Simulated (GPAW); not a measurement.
# Quasiparticle gap of Cd4Se3S (ordered alloy, started on the zincblende lattice) (P-43m) in GPAW, part 2 of 2

Wanted: ground state, empty states, screening and self-energy for Cd4Se3S (ordered alloy, started on the zincblende lattice) (P-43m).

GPAW 26.7.0; PBE and many-body steps on it, plane waves. Known limits of the many-body steps: not at the basis limit; no spin-orbit coupling; coarse k mesh.

So far. Step 3 (Ground state): The gap is direct, at Γ.

The structure was built from a prototype and need not be the compound's stable phase.

## Step 4: Bands along the symmetry lines

Level of this step: DFT, PBE, plane waves, PAW (GPAW).

The cheap functional maps the bands first; the places of the edges decide which points the dearer methods must see.

Input file run.py:

```python
import json
import numpy as np
from gpaw.mpi import world
from gpaw import GPAW

path = [[0.000000, 0.000000, 0.000000],
    [0.000000, 0.062500, 0.000000],
    [0.000000, 0.125000, 0.000000],
    [0.000000, 0.187500, 0.000000],
    [0.000000, 0.250000, 0.000000],
    [0.000000, 0.312500, 0.000000],
    [0.000000, 0.375000, 0.000000],
    [0.000000, 0.437500, 0.000000],
    [0.000000, 0.500000, 0.000000],
    [0.062500, 0.500000, 0.000000],
    [0.125000, 0.500000, 0.000000],
    [0.187500, 0.500000, 0.000000],
    [0.250000, 0.500000, 0.000000],
    [0.312500, 0.500000, 0.000000],
    [0.375000, 0.500000, 0.000000],
    [0.437500, 0.500000, 0.000000],
    [0.500000, 0.500000, 0.000000],
    [0.437500, 0.437500, 0.000000],
    [0.375000, 0.375000, 0.000000],
    [0.312500, 0.312500, 0.000000],
    [0.250000, 0.250000, 0.000000],
    [0.187500, 0.187500, 0.000000],
    [0.125000, 0.125000, 0.000000],
    [0.062500, 0.062500, 0.000000],
    [0.000000, 0.000000, 0.000000],
    [0.062500, 0.062500, 0.062500],
    [0.125000, 0.125000, 0.125000],
    [0.187500, 0.187500, 0.187500],
    [0.250000, 0.250000, 0.250000],
    [0.312500, 0.312500, 0.312500],
    [0.375000, 0.375000, 0.375000],
    [0.437500, 0.437500, 0.437500],
    [0.500000, 0.500000, 0.500000],
    [0.437500, 0.500000, 0.437500],
    [0.375000, 0.500000, 0.375000],
    [0.312500, 0.500000, 0.312500],
    [0.250000, 0.500000, 0.250000],
    [0.187500, 0.500000, 0.187500],
    [0.125000, 0.500000, 0.125000],
    [0.062500, 0.500000, 0.062500],
    [0.000000, 0.500000, 0.000000],
    [0.500000, 0.500000, 0.500000],
    [0.500000, 0.500000, 0.437500],
    [0.500000, 0.500000, 0.375000],
    [0.500000, 0.500000, 0.312500],
    [0.500000, 0.500000, 0.250000],
    [0.500000, 0.500000, 0.187500],
    [0.500000, 0.500000, 0.125000],
    [0.500000, 0.500000, 0.062500],
    [0.500000, 0.500000, 0.000000]]
calc = GPAW('gs.gpw').fixed_density(kpts=path,
    symmetry='off',
    nbands=46,
    convergence={'bands': 42},
    txt='bands.txt')
res = {}
kpts = calc.get_ibz_k_points()
res['kpts'] = kpts
res['eigenvalues'] = [calc.get_eigenvalues(kpt=k) for k in range(len(kpts))]
res['n_electrons'] = calc.get_number_of_electrons()

if world.rank == 0:
    with open('result.json', 'w') as f:
        json.dump(res, f, default=lambda x: x.tolist())
```

Run with:

```sh
> mpirun -n 4 gpaw python run.py
```

Numbers of over 12 decimals in the logs are rounded to 6 here.

Log:

```text
Diagonalizing LCAO Hamiltonian
Converting LCAO to pw mode
convergence criteria:
- Maximum integral of absolute [eigenst]ate change: 4e-08 eV^2 / valence electron
maximum number of iterations: 100

SCF iterations
|iter     |     time |      energy | eigst |  dens |
|iter:   1|  |             | +0.31 |       |
|iter:   2|  |             | -0.89 |       |
|iter:   3|  |             | -1.97 |       |
[...]
|iter:  37|  |             | -7.31 |       |
|iter:  38|  |             | -7.34 |       |
|iter:  39|  |             | -7.43c|       |
SCF steps: 39
  __  _  _
 | _ |_)|_||  |
 |__||  | ||/\| - 26.7.0

Input parameters:
  mode=PW(ecut=450.000000),
  convergence={'bands': 42},
  gpts=array([30, 30, 30]),
  kpts=KPoints(kpts=array([[0.    , 0.    , 0.    ],
         [0.    , 0.0625, 0.    ],
         [0.    , 0.125 , 0.    ],
         [0.    , 0.1875, 0.    ],
         [0.    , 0.25  , 0.    ],
         [0.    , 0.3125, 0.    ],
         [0.    , 0.375 , 0.    ],
         [0.    , 0.4375, 0.    ],
[...]
[0.0625, 0.5   , 0.    ],
[...]
[0.1875, 0.5   , 0.    ],
[...]
[0.3125, 0.5   , 0.    ],
[...]
[0.4375, 0.5   , 0.    ],
[...]
[0.4375, 0.4375, 0.    ],
[...]
[0.3125, 0.3125, 0.    ],
[...]
[0.1875, 0.1875, 0.    ],
[...]
[0.0625, 0.0625, 0.    ],
[...]
[0.0625, 0.0625, 0.0625],
[...]
[0.1875, 0.1875, 0.1875],
[...]
[0.3125, 0.3125, 0.3125],
[...]
[0.4375, 0.4375, 0.4375],
[...]
[0.4375, 0.5   , 0.4375],
[...]
[0.3125, 0.5   , 0.3125],
[...]
[0.1875, 0.5   , 0.1875],
[...]
[0.0625, 0.5   , 0.0625],
[...]
[0.5   , 0.5   , 0.4375],
[...]
[0.5   , 0.5   , 0.3125],
         [0.5   , 0.5   , 0.25  ],
         [0.5   , 0.5   , 0.1875],
         [0.5   , 0.5   , 0.125 ],
         [0.5   , 0.5   , 0.0625],
         [0.5   , 0.5   , 0.    ]])),
  maxiter=100,
  nbands=46,
  occupations=Occupations(name='fermi-dirac', width=0.001, fixmagmom=False),
  parallel={},
  symmetry=Symmetry(point_group=False, time_reversal=False),
  xc=XC(name='PBE')
```

Run time: 1.9 min. Hardware: 4 MPI ranks of Arm Neoverse V2, shared host; peak memory 1.1 GiB; 7.8 min of CPU time.

This step gave:

* gap: 0.5959 eV
* k of the valence top: 0, 0, 0
* k of the conduction bottom: 0, 0, 0
* least direct gap: 0.5959 eV

The gap is 0.596 eV, as in the run before at this level.

Electronic bands along the path, in eV, zero at the top of the highest filled band:

```
    point  band 33  band 34  band 35  band 36  band 37  band 38  band 39  band 40
        Γ    -1.64     0.00     0.00     0.00     0.60     3.20     3.20     3.52
        X    -1.08    -1.08    -0.82    -0.82     3.15     3.21     4.32     4.40
        M    -0.86    -0.86    -0.64    -0.53     3.64     3.66     3.74     3.74
        Γ    -1.64     0.00     0.00     0.00     0.60     3.20     3.20     3.52
        R    -0.61    -0.61    -0.52    -0.52     2.30     2.49     2.49     2.49
        X    -1.08    -1.08    -0.82    -0.82     3.15     3.21     4.32     4.40
jump to R    -0.61    -0.61    -0.52    -0.52     2.30     2.49     2.49     2.49
        M    -0.86    -0.86    -0.64    -0.53     3.64     3.66     3.74     3.74
```

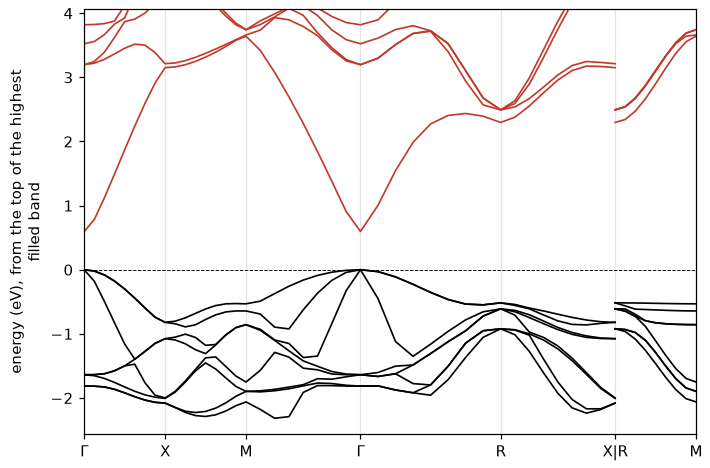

Electronic bands along the path; lines of filled and empty bands in two colours.

## Step 5: Empty states on the mesh, 2×2×2 mesh, 382 bands

The sums over transitions need many empty states on a uniform mesh; this step solves for them.

Input file run.py:

```python
import json
import numpy as np
from gpaw.mpi import world
from gpaw import GPAW

calc = GPAW('gs.gpw').fixed_density(kpts={'size': (2, 2, 2), 'gamma': True},
    parallel={'domain': 1, 'band': 1},
    txt='nscf.txt')
calc.diagonalize_full_hamiltonian(nbands=382)
calc.write('full.gpw', mode='all')
res = {}
kpts = calc.get_ibz_k_points()
res['kpts'] = kpts
res['eigenvalues'] = [calc.get_eigenvalues(kpt=k) for k in range(len(kpts))]
res['n_electrons'] = calc.get_number_of_electrons()

if world.rank == 0:
    with open('result.json', 'w') as f:
        json.dump(res, f, default=lambda x: x.tolist())
```

Run with:

```sh
> mpirun -n 4 gpaw python run.py
```

Log:

```text
Diagonalizing LCAO Hamiltonian
Converting LCAO to pw mode
convergence criteria:
- Maximum integral of absolute [eigenst]ate change: 4e-08 eV^2 / valence electron
maximum number of iterations: 100

SCF iterations
|iter     |     time |      energy | eigst |  dens |
|iter:   1|  |             | +0.36 |       |
|iter:   2|  |             | -0.83 |       |
|iter:   3|  |             | -1.73 |       |
[...]
|iter:  48|  |             | -5.37 |       |
|iter:  49|  |             | -5.51 |       |
[... further lines of this kind ...]
|iter:  70|  |             | -7.47c|       |
SCF steps: 70
  __  _  _
 | _ |_)|_||  |
 |__||  | ||/\| - 26.7.0

Input parameters:
  mode=PW(ecut=450.000000),
  convergence={'density': 1e-06, 'bands': -3},
  gpts=array([30, 30, 30]),
  kpts=MonkhorstPack(size=(2, 2, 2), gamma=True),
  maxiter=100,
  nbands=46,
  occupations=Occupations(name='fermi-dirac', width=0.001, fixmagmom=False),
  parallel={'domain': 1, 'band': 1},
  xc=XC(name='PBE')
Matrix size: 4945x4945
# Writing to full.gpw (mode='all')
  [... matrices ...]

timing:  # [seconds]
  Total: 90.245  # ━━━━━━━━━━━━━━━━━━━━━━━━━━━━━━━━━━━━━━━━━━━━━━━━━━━━━━━━━━
```

Wall time 1.9 min (4 MPI ranks); peak memory 6.8 GiB.

Numbers from this step:

```
gap                                                           : 0.5959 eV
k of the valence top                                          : 0, 0, 0
k of the conduction bottom                                    : 0, 0, 0
least direct gap                                              : 0.5959 eV
k points computed                                             : 4
lowest point of the top converged band, above the valence top : 68.0103 eV
```

On this mesh the gap is 0.596 eV.

## Step 6: Screening and self-energy, 2×2×2 mesh, 173 bands, screening to 48 eV

Now the one-shot GW correction: screening in the RPA, then the self-energy of the levels asked for.

This step: G0W0 on PBE, plane waves, PAW.

Input file run.py:

```python
import json
import numpy as np
from gpaw.mpi import world
from gpaw.response.g0w0 import G0W0

gw = G0W0('full.gpw',
    filename='gw',
    kpts=[0],
    bands=(34, 38),
    ecut=48,
    nbands=173,
    integrate_gamma='WS',
    ppa=True)
gw.calculate()
res = {mode: {k: v for k, v in r.items() if k != 'sigma_eskwn'}
       for mode, r in gw.all_results.items()}

if world.rank == 0:
    with open('result.json', 'w') as f:
        json.dump(res, f, default=lambda x: x.tolist())
```

Run with:

```sh
> mpirun -n 4 gpaw python run.py
```

Log:

```text
Using integrator: PointIntegrator
FrequencyGridDescriptor(from 0.000+0.000j to 0.000+27.211j eV, 2 points)
Nonperiodic BCs:  [False False False]
Using integrator: PointIntegrator
FrequencyGridDescriptor(from 0.000+0.000j to 0.000+27.211j eV, 2 points)
Nonperiodic BCs:  [False False False]
  ___  _ _ _
 |   || | | |
 | | || | | |
 |__ ||_____|
 |___|

BZ k-points: Symmetries present (total): 24

  [... matrices ...]
8 k-points: 2 x 2 x 2 Monkhorst-Pack grid + [1/4,1/4,1/4]
4 k-points in the irreducible part of the Brillouin zone
       k-points in crystal coordinates                weights
   0:     0.00000000    0.00000000    0.00000000          1/8
   1:     0.50000000    0.00000000    0.00000000          3/8
   2:     0.50000000    0.50000000    0.00000000          3/8
   3:     0.50000000    0.50000000    0.50000000          1/8

Distributing spins, k-points and bands (1 x 1 x 4) over 4 processes
Number of blocks: 1

Quasi particle states:
k-points (IBZ indices): [0]
Band range: (34, 38)
  [... matrices ...]
Computational parameters:
Plane wave cut-off: 48 eV
Number of bands: 173
Coulomb cutoff: None
Broadening: 0.1 eV

fxc modes: GW
Kernel: RPA
Using Godby-Needs plasmon-pole approximation:
  Fitting energy: i*E0, E0 = 1.000 Hartree
Summing all q:

Calculating screened Coulomb potential
No Coulomb truncation
FrequencyGridDescriptor(from 0.000+0.000j to 0.000+27.211j eV, 2 points)
Removing empty qpoint cache files...

Calculating chi0 body with:
    Ground state adapter containing:
    Number of spins: 1
    Number of kpoints: 8
    Number of irreducible kpoints: 4
    Number of completely occupied states: 36
    Number of partially occupied states: 36
    Occupied states memory: 14.83154296875 M / cpu

    Linear response parametrization:
    q_c: [0.0, 0.0, 0.0]
    Number of frequency points: 2
    Planewave cutoff: 48.0
    Number of bands: 173
    Number of planewaves: 171
    Broadening (eta): 1e-06
    comm.size: 4
    kncomm.size: 4
    blockcomm.size: 1

    Memory estimate of potentially large arrays:
        chi0_wGG: 0.892365 M / cpu
Integrating chi0 body.

Symmetries of q_c:
    Direct symmetries (Uq -> q): 24
    Indirect symmetries (TUq -> q): 24
In total 48 allowed symmetries.

  [... matrices ...]
4 groups of equivalent kpoints. 50.0% reduction.

Integral kind: response function
Integrating chi0 head and wings.

Symmetries of q_c:
    Direct symmetries (Uq -> q): 24
    Indirect symmetries (TUq -> q): 24
In total 48 allowed symmetries.

  [... matrices ...]
4 groups of equivalent kpoints. 50.0% reduction.

Integral kind: response function wings

Calculating chi0 body with:
    Ground state adapter containing:
    Number of spins: 1
    Number of kpoints: 8
    Number of irreducible kpoints: 4
    Number of completely occupied states: 36
    Number of partially occupied states: 36
    Occupied states memory: 14.83154296875 M / cpu

    Linear response parametrization:
[... the further q-points ...]

Results:
f:      Occupation numbers
eps:     KS-eigenvalues [eV]
vxc:     KS vxc [eV]
exx:     Exact exchange [eV]
sigma:   Self-energies [eV]
dsigma:  Self-energy derivatives
Z:       Renormalization factors
qp:      QP-energies [eV]

k-point 0 (0): (0.000, 0.000, 0.000)                GW
band       f     eps     vxc     exx   sigma  dsigma       Z      qp
                                                                   GW
  34   1.000   3.121 -17.173 -19.778   2.525  -0.278   0.782   3.058
  35   1.000   3.121 -17.173 -19.778   2.525  -0.278   0.782   3.058
  36   0.000   3.717 -12.483  -8.758  -3.092  -0.244   0.804   4.226
  37   0.000   6.319  -9.596  -6.008  -3.447  -0.236   0.809   6.434
```

The job ended after 20 s (4 MPI ranks; peak memory 1.9 GiB).

Numbers from this step:

* G0W0 gap on the points computed: 1.168 eV
* least direct G0W0 gap on the computed points: 1.168 eV
* Z at the valence top: 0.7824
* Z at the conduction bottom: 0.8041
* starting gap on the mesh: 0.5959 eV
* k of the valence top: 0, 0, 0
* k of the conduction bottom: 0, 0, 0

The gap on the mesh goes from 0.60 eV to 1.17 eV, a correction of +0.57 eV.

Limits: finite bands, cutoff and mesh; no spin-orbit coupling; coarse k mesh. v1 is the top filled band, c1 the lowest empty one. Levels before and after the correction, in eV, zero at the valence-band top of each column:

|  | conduction bottom | valence top |
| --- | --- | --- |
| Kohn-Sham | 0.60 | 0.00 |
| G0W0 | 1.17 | 0.00 |

```
             level  energy (eV)
Kohn-Sham  Γ v2-v1        0.000
Kohn-Sham     Γ c1        0.596
Kohn-Sham     Γ c2        3.198
     G0W0  Γ v2-v1        0.000
     G0W0     Γ c1        1.168
     G0W0     Γ c2        3.376
```

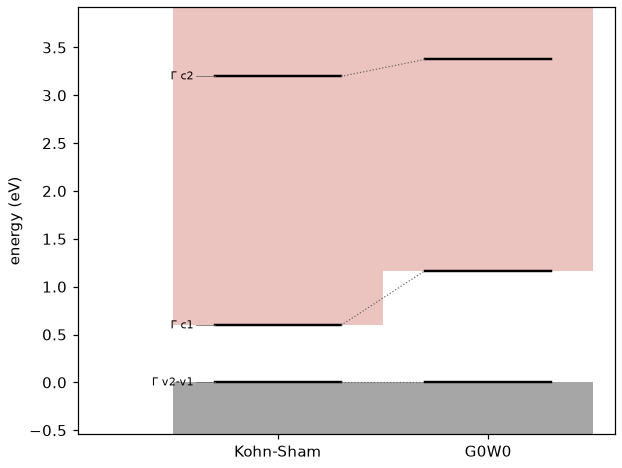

Levels before and after the correction. Shaded: valence and conduction bands.

## Step 7: Where the time went

Times are wall times on 4 MPI ranks of Arm Neoverse V2, shared host, good to a factor of about two.

| step | time | share | memory (GiB) |
| --- | --- | --- | --- |
| relaxation | 2 min | 30 % | 1.2 |
| ground state | 35 s | 9 % | 0.78 |
| bands along the symmetry lines | 1.9 min | 29 % | 1.1 |
| empty states on the mesh | 1.9 min | 28 % | 6.8 |
| screening and self-energy | 20 s | 5 % | 1.9 |

## Step 8: Summary of results

```
PBE gap              : 0.60 eV, direct
G0W0 gap on the mesh : 1.17 eV
GW settings          : 2×2×2 mesh, 173 bands, screening to 48 eV, Godby-Needs plasmon pole
known limits         : not at the basis limit; no spin-orbit coupling; coarse k mesh
```

In words: G0W0 moves the gap on the mesh from 0.60 eV to 1.17 eV (+0.57 eV), with Z of 0.78 and 0.80 at the edges. Only 1 of the mesh's irreducible points was corrected, so a valley elsewhere could overtake. Bands and cutoff are finite, so the gap is not at the basis limit. The miss can reach some tenths of an eV and take either sign; the mesh is an error of its own. These stock PAW sets were not made for GW; the filled d or f shell of Se lies in the frozen core, which bears on start and correction. In the G0W0 run levels were corrected at 1 k point alone, so a gap called «on the mesh» is the least over those, and an edge elsewhere would be missed. The 2×2×2 mesh is coarse for this cell, which bears on the long-range parts of exchange and screening. The many-body steps are scalar-relativistic: spin-orbit coupling is not in them.

[Paths, hosts, dates, memory and timing lines, banners, echoed tables and standing remarks are left out of the program output.]

[Logs are printed without paths, hosts, clocks, repeated set-up lines and the standing remarks that a program may print on its own settings, such as how far it seeks lower states.]

[Runs of the session that timed out or met a known fault of the program may be left out.]

[Hosts, paths, dates, database ids (printed as entryN), source tags and the programs' standing remarks are cut or masked in the printed files.]
